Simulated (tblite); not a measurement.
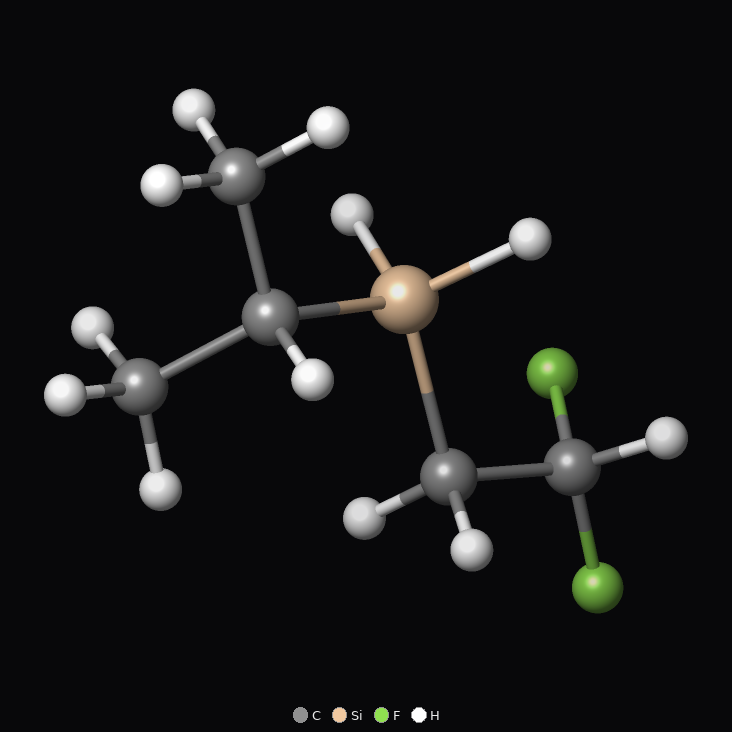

A ball-and-stick model of a molecule. Every bond is drawn as one stick, whatever its order.

The computed structure is the end point of a GFN2-xTB optimisation. A GFN2-xTB frequency run at this geometry shows a minimum.

Describe the molecule.

It has 20 atoms: 5 carbon, 12 hydrogen, 2 fluorine and 1 silicon (C5H12F2Si). Its SMILES string is `CC(C)[SiH2]CC(F)F`. It has no ring. Among its groups: C–F bond, Si–H bond. This geometry has C1 symmetry. Coordination: 5 C tetrahedral; 1 Si tetrahedral.

The GFN2-xTB harmonic vibrations run behind this (20 atoms in its input) took 0.81 s (wall time) on one thread of Arm Neoverse V1, with a peak memory of 0.18 GiB. The host was shared, so the time is rough.
